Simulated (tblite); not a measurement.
**Run report: C4H9NSSi (charge +1), frequency calculation**

- system: C4H9NSSi, charge +1, multiplicity 2
- method: GFN2-xTB harmonic vibrations, gas phase (tblite 0.8.0)

It belongs to a series of runs on one base structure; here: electron removed.

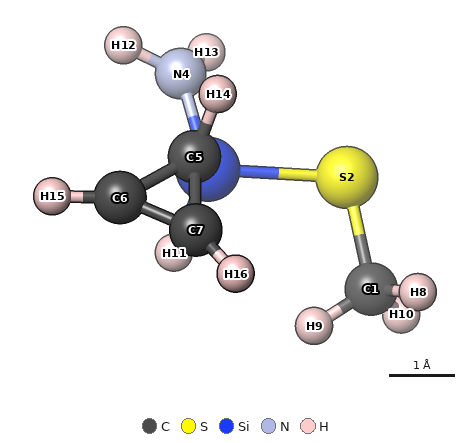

Figure 1. The structure as given in the input (ball-and-stick view, seen at a tilt; atoms are numbered from 1 in the order of the input).

The input
```
{"job": {"kind": "ir", "xc": "GFN2-xTB", "basis": "xTB"}, "charge": 1, "multiplicity": 2}
C      2.544421    -0.706367     0.472378
S      1.824045     0.942100     0.320902
Si    -0.043800     0.596030    -0.768950
N     -0.504698     2.144505    -1.279118
C     -1.320486     0.056402     0.580911
C     -2.356452    -0.960643     0.251296
C     -1.430850    -1.332069     1.100685
H      2.667384    -0.923679     1.530286
H      1.934659    -1.461004    -0.012855
H      3.529569    -0.671485     0.012062
H      0.228780    -0.532656    -1.653754
H     -1.428509     2.346107    -1.631842
H      0.161079     2.822846    -1.619853
H     -1.561521     0.893273     1.233325
H     -3.233611    -1.155920    -0.314845
H     -1.017609    -2.048496     1.767961
```

The first line tells a small driver script what to run in tblite; the rest is the geometry in Å.

Launched with:
```bash
OMP_NUM_THREADS=1 python <driver script> task.json out
```

Output
```
mode    cm-1     km/mol
  1     -29.1      2.71
  2      27.7      0.11
  3      50.0      0.96
  4      97.8      2.79
  5     149.2      2.61
  6     155.6      7.56
  7     204.6      0.47
  8     219.6      3.65
  9     250.3      1.79
 10     288.2      6.52
 11     437.3     12.06
 12     467.6    171.83
 13     570.3     58.97
 14     623.0     70.85
 15     641.6     26.36
 16     692.4      5.59
 17     730.3     43.54
 18     746.3     29.01
 19     769.7     20.96
 20     844.6      0.53
 21     907.3      2.97
 22     912.2      1.70
 23     923.1      1.61
 24     949.3     21.77
 25     967.0     22.09
 26     983.0    133.08
 27    1151.8    226.89
 28    1161.6    201.50
 29    1317.1      7.78
 30    1399.6     11.42
 31    1421.2     50.06
 32    1460.7    128.43
 33    1712.9     48.79
 34    2268.8    141.36
 35    2944.5      2.99
 36    3021.9     24.69
 37    3030.7     17.50
 38    3048.5      2.30
 39    3225.7     12.36
 40    3254.2     16.94
 41    3439.1     94.78
 42    3469.3     37.20
```

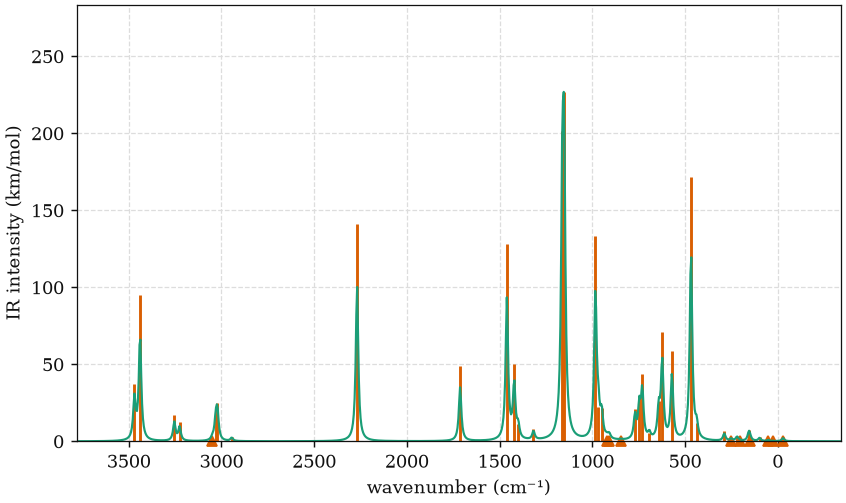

Figure 2. Harmonic infrared spectrum, unscaled: sticks (degenerate modes added up, dark ones marked on the axis) with a Lorentzian envelope of 16 cm⁻¹ full width, scaled to the tallest stick; imaginary modes are drawn at negative wavenumbers. 42 modes from 29i to 3469 cm⁻¹, 1 imaginary beyond 8i (29i cm⁻¹): not a clean minimum; so soft a mode can be a shallow saddle, an incomplete relaxation or noise of the force constants. The strongest line is at 1152 cm⁻¹ (227 km/mol).

Summary

| quantity | value |
| --- | --- |
| outcome | converged |
| total energy | −558.5326 eV |
| zero-point energy | 72.8160 kcal/mol |
| hardware | 1 CPU thread, shared host |
| wall time | 0.53 s |
| peak memory | 0.18 GiB |

Hardware used: one thread of Arm Neoverse V2. The machine was shared with other jobs.
